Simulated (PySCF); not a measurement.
## Electronic structure of C₈H₁₀OSi (SMILES C=C1C(=C)C(C[SiH3])=C1C=O) in real space

```json
{"atom": "C", "x (Å)": "-3.0080", "y (Å)": "0.3836", "z (Å)": "-0.2972"}
{"atom": "C", "x (Å)": "-1.7402", "y (Å)": "0.1438", "z (Å)": "-0.0132"}
{"atom": "C", "x (Å)": "-0.8289", "y (Å)": "-1.0336", "z (Å)": "-0.1286"}
{"atom": "C", "x (Å)": "-0.9271", "y (Å)": "-2.2804", "z (Å)": "-0.5639"}
{"atom": "C", "x (Å)": "0.2436", "y (Å)": "-0.2030", "z (Å)": "0.4470"}
{"atom": "C", "x (Å)": "1.6456", "y (Å)": "-0.4339", "z (Å)": "0.7300"}
{"atom": "Si", "x (Å)": "2.6743", "y (Å)": "0.1047", "z (Å)": "-0.8126"}
{"atom": "C", "x (Å)": "-0.5928", "y (Å)": "0.8944", "z (Å)": "0.5422"}
{"atom": "C", "x (Å)": "-0.3846", "y (Å)": "2.2299", "z (Å)": "1.0165"}
{"atom": "O", "x (Å)": "0.6838", "y (Å)": "2.6708", "z (Å)": "1.3936"}
{"atom": "H", "x (Å)": "-3.4561", "y (Å)": "1.3463", "z (Å)": "-0.1195"}
{"atom": "H", "x (Å)": "-3.6425", "y (Å)": "-0.3783", "z (Å)": "-0.7165"}
{"atom": "H", "x (Å)": "-1.8518", "y (Å)": "-2.6684", "z (Å)": "-0.9556"}
{"atom": "H", "x (Å)": "-0.0865", "y (Å)": "-2.9542", "z (Å)": "-0.5400"}
{"atom": "H", "x (Å)": "1.8403", "y (Å)": "-1.4834", "z (Å)": "0.9468"}
{"atom": "H", "x (Å)": "1.9684", "y (Å)": "0.1843", "z (Å)": "1.5667"}
{"atom": "H", "x (Å)": "2.2152", "y (Å)": "-0.6954", "z (Å)": "-1.9515"}
{"atom": "H", "x (Å)": "2.4644", "y (Å)": "1.5248", "z (Å)": "-1.0585"}
{"atom": "H", "x (Å)": "4.0709", "y (Å)": "-0.2061", "z (Å)": "-0.5077"}
{"atom": "H", "x (Å)": "-1.2930", "y (Å)": "2.8646", "z (Å)": "1.0191"}
```

Geometry: GFN2-xTB.

All numbers below come from PySCF, PBE0/pcSseg-1, SCF density, gas phase, non-relativistic.

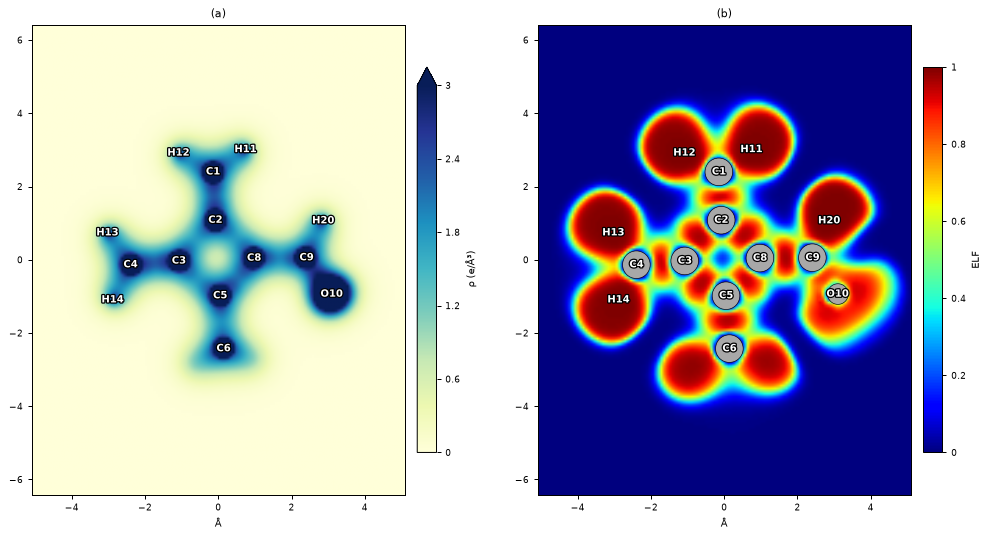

Figure 1. (a) total electron density; (b) ELF on the plane of atoms C2, C3 and C4. Grey discs cover the atomic cores in the ELF map.

> Read the bonding off the picture.

The plane passes through C, O and H nuclei. C–O (1.22 Å): the density is about 3.2 e/Å³ at the midpoint; the ELF peaks at about 0.85 between the atoms: a short, multiple covalent bond. C–C (1.32 Å): ρ at the midpoint is about 2.3 e/Å³; the ELF peaks at about 0.95 between the atoms: a short, multiple covalent bond. C–H (1.08 Å): ρ is about 2 e/Å³ halfway; the ELF climbs to about 1 towards the hydrogen, as it does in any bond to H (a covalent bond by its length). C–C (1.38 Å): ρ is about 2.1 e/Å³ halfway; the ELF peaks at about 0.95 between the atoms; a covalent bond. C–C (1.43 Å): ρ at the midpoint is about 2 e/Å³; the ELF peaks at about 0.95 between the atoms; localised, covalent bonding. The ELF also peaks beside O10, away from the bonds: lone-pair regions.

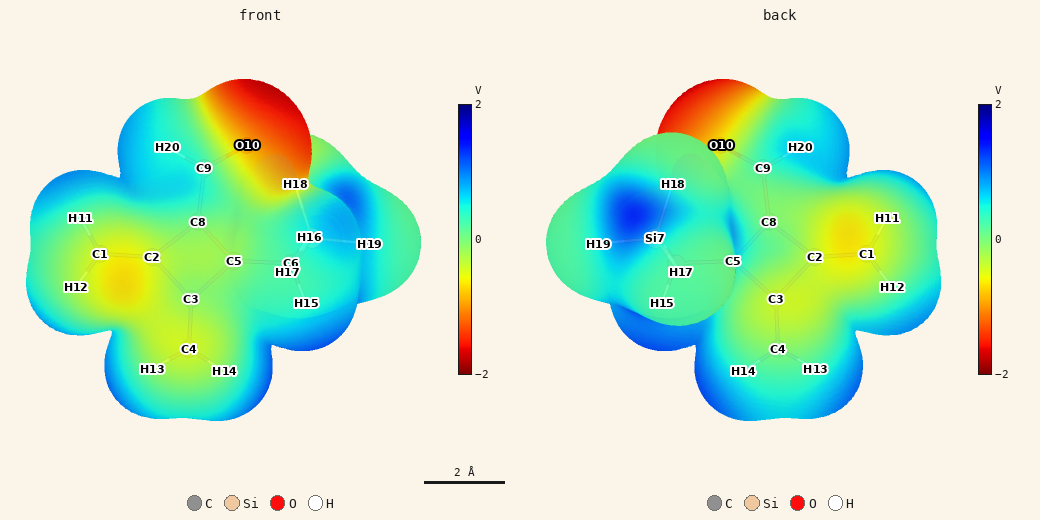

Figure 2. The molecular electrostatic potential painted on the density surface at 0.002 e/bohr³, seen from the front and from behind; the colour scale runs from red (negative) to blue (positive).

> Describe the electrostatic potential map.

The most negative region (about −1.7 V) lies over O10, the most positive (about +1.2 V) over Si7. O10 is a likely acceptor of a hydrogen bond.

Cost: the PBE0/pcSseg-1 NMR shielding run behind this (20 atoms in its input) took 1.9 min (wall time) on one thread of Arm Neoverse N1, with a peak memory of 1 GiB. The host was shared with other jobs, which can slow a run.
